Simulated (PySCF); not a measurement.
## Electronic structure of C₂H₁₁ClOSi₃ (SMILES C[SiH2][SiH2]O[SiH2]CCl) in real space

```xyz
18

C    -3.2171   -1.2016   -0.3201
Si   -1.8412    0.1055   -0.1986
Si   -0.2682   -0.6057    1.3322
O     0.8946    0.5533    1.4324
Si    2.1059    1.4263    0.8450
C     3.0553    0.3851   -0.4474
Cl    1.9476   -0.0745   -1.7664
H    -3.6699   -1.3936    0.6486
H    -4.0067   -0.8807   -0.9921
H    -2.8342   -2.1469   -0.6942
H    -1.3288    0.3291   -1.5609
H    -2.4831    1.3795    0.1858
H     0.4417   -1.8527    1.0112
H    -0.6694   -0.7012    2.7418
H     1.5431    2.6023    0.1904
H     3.0016    1.7000    1.9645
H     3.4425   -0.5449   -0.0362
H     3.8773    0.9269   -0.9077
```

Geometry: GFN2-xTB.

All numbers below come from PBE0/pcSseg-1, SCF density, gas phase, non-relativistic in PySCF 2.14.0.

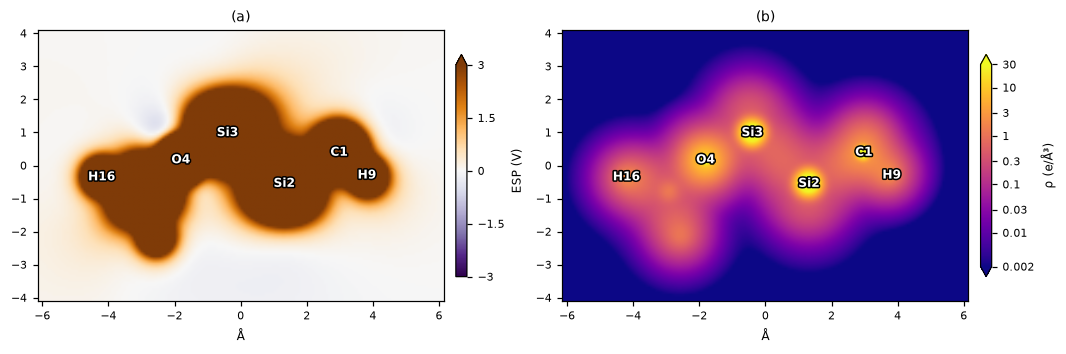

Figure 1. (a) electrostatic potential; (b) electron density on the plane of atoms Si2, C1 and H9.

Read the bonding off the picture.

The section cuts through C, Si, O and H sites.
C–Si (1.90 Å): ρ at the midpoint is about 0.9 e/Å³.
Si–Si (2.31 Å): the density is about 0.7 e/Å³ at the midpoint.
C–H (1.09 Å): the density is about 1.9 e/Å³ at the midpoint.
Si–O (1.64 Å): ρ is about 1.1 e/Å³ halfway.
In this plane, outside the dense part of the molecule, the potential is most negative (−0.5 V) near O4.

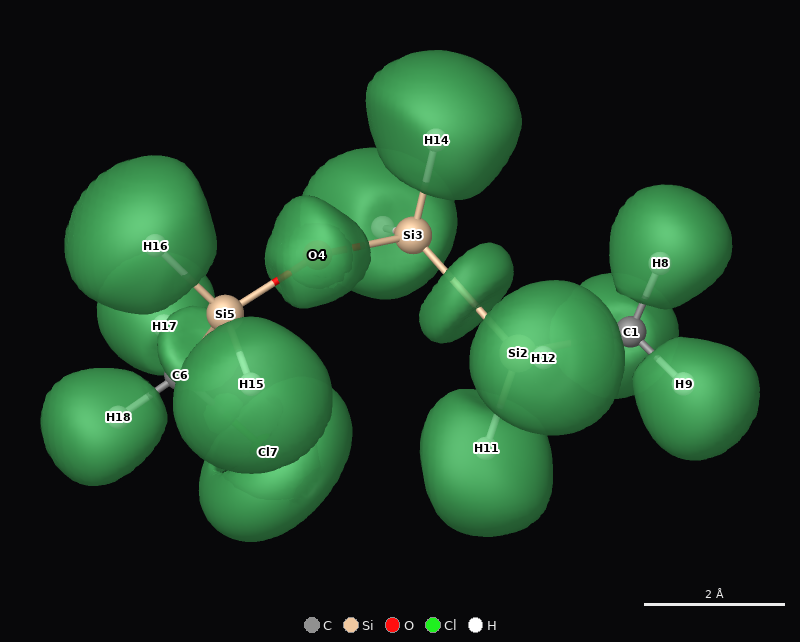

Figure 2. Isosurface of the electron localisation function at 0.8 (green), seen at a tilt. Only the valence region is drawn (cores and ρ < 0.01 e/Å³ removed).

What do the ELF domains correspond to?

The surface consists of one region between bonded C–Cl atoms (shared pairs), two regions between bonded C–Si atoms (shared pairs), one region between bonded Si–Si atoms (shared pairs), eleven regions around hydrogen nuclei, one ring or bowl of non-bonding electrons around Cl and one region wrapped around O (its lone pairs, merged into a ring or cap). Along the contacts the grid gives the following. Si–O (1.60 Å): the ELF peaks at about 0.85 between the atoms (a polar covalent bond). C–Cl (1.78 Å): the ELF peaks at about 0.90 between the atoms (localised, covalent bonding).

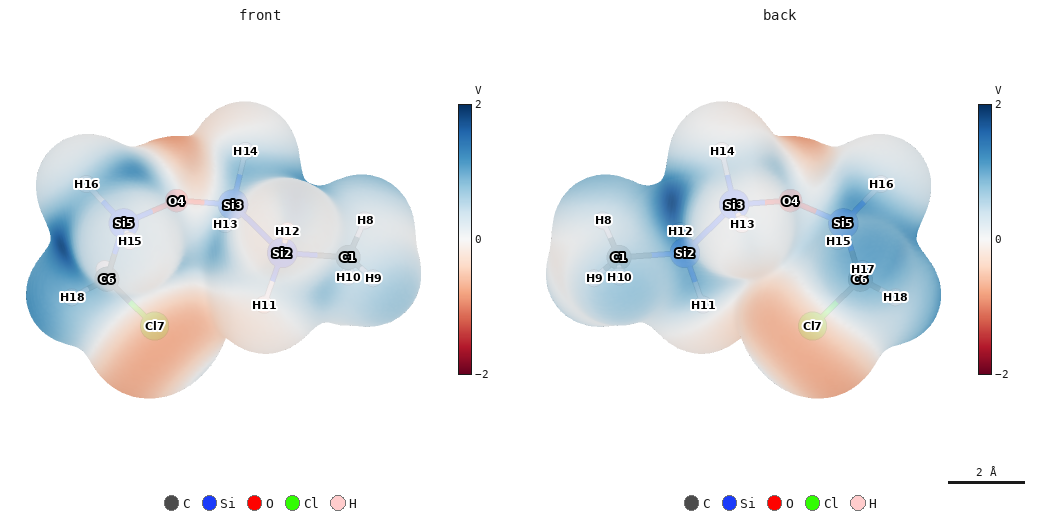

Figure 3. The electrostatic potential painted on the density surface at 0.002 e/bohr³, seen from the front and from behind; the colour scale runs from red (negative) to blue (positive).

Where is the surface potential most negative and most positive?

The most negative region (about −0.8 V) lies over O4 and Cl7, the most positive (about +1.7 V) over Si3 and Si5.

Run time: the PBE0/pcSseg-1 NMR shielding run behind this (18 atoms in its input) took 64 s (wall time) on one thread (processor not recorded).
